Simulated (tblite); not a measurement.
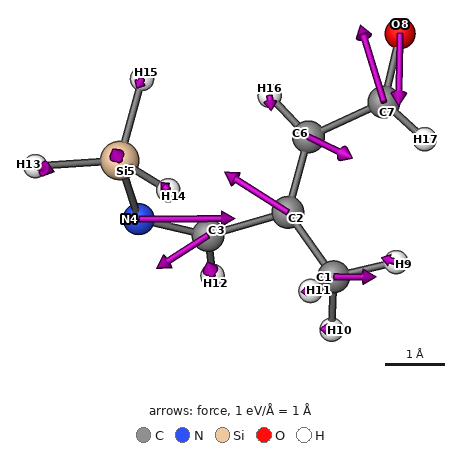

Starting geometry of C₅H₉NOSi with the computed forces as purple arrows. Style: ball-and-stick. Shown at a tilt.

The calculation used GFN2-xTB geometry optimisation, gas phase (tblite 0.8.0). 

Q: What follows when this structure is relaxed?

A: It isn't relaxed: the largest force vector, on N4, is 1.65 eV/Å. The final displacements have little in common with the starting forces (cosine between the two patterns 0.09). The largest move after the best rigid fit is that of H14, 1.56 Å. Largest moves by element: H 1.56 Å, O 0.61 Å, Si 0.43 Å, C 0.41 Å, N 0.25 Å. Among the contacts that change: N4–Si5 1.745 → 1.719 Å, C2–C3 1.498 → 1.476 Å, C3–N4 1.273 → 1.251 Å, C7–O8 1.225 → 1.207 Å. Among the angles between lasting bonds that change: C3–N4–Si5 122.9° → 138.7°, N4–Si5–H14 107.8° → 118.5°, N4–Si5–H13 109.2° → 101.6°. Among other motions, groups turn about N4–Si5 by about 40°, C2–C3 by about 30°. After 109 geometry steps the energy has fallen by 27.3 kJ/mol. Cost: 1.2 s on 1 thread of Arm Neoverse N1, with other jobs on the host.
